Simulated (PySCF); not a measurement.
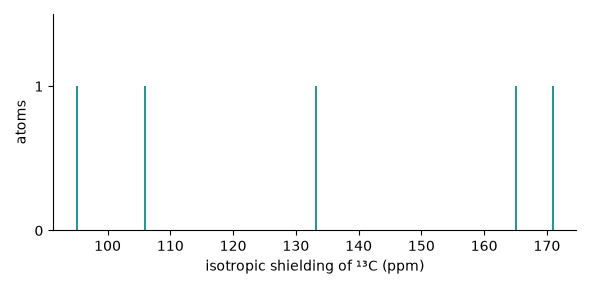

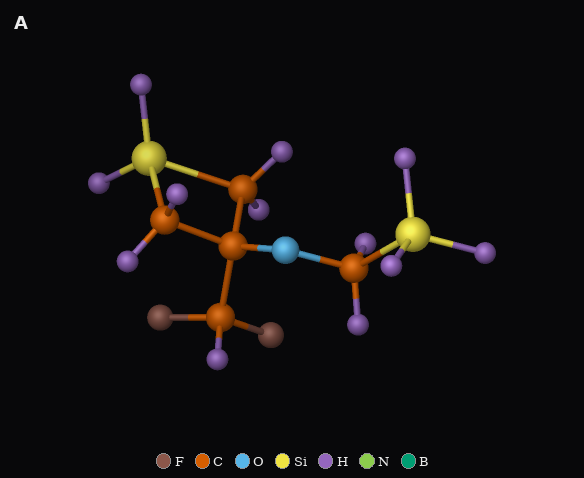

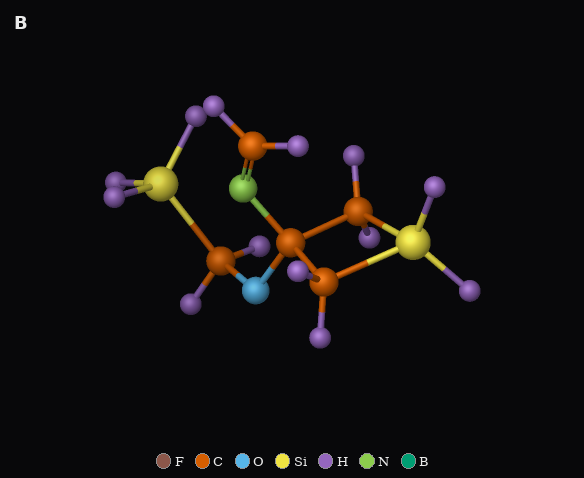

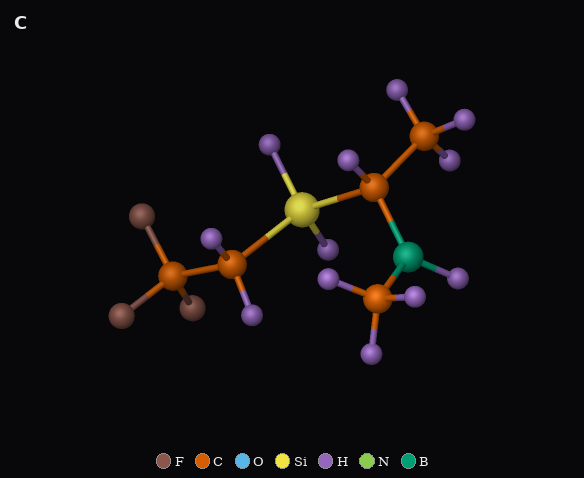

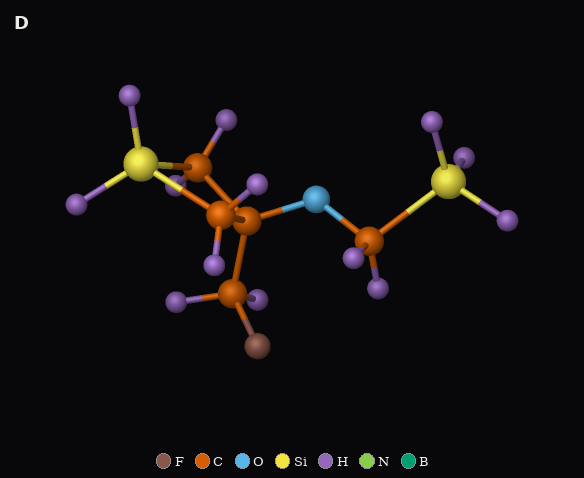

The sticks are computed shieldings of one of the molecules, for one fixed geometry (GFN2-xTB) with near-equal lines merged to their mean. Low shielding means a high chemical shift. Method: GIAO PBE0/pcSseg-1 NMR shielding, non-relativistic, gas phase (PySCF 2.14.0).

### Match the spectrum to a structure.

D, `FCC1(OC[SiH3])C[SiH2]C1`. Its 5 C atoms give lines at 95.1, 106.0, 133.1, 165.0, 170.9 ppm.

The geometry is semi-empirical. Around B, Si such bond lengths and angles can be off by a tenth of an ångström or more and by several degrees, and values that hang on the shape move with them.

Timing: 4 timed runs behind this (PBE0/pcSseg-1 NMR shielding; inputs of 22 atoms) needed 99 s to 2.2 min of wall time each, on one thread of Arm Neoverse N1. The hosts were shared with other jobs.
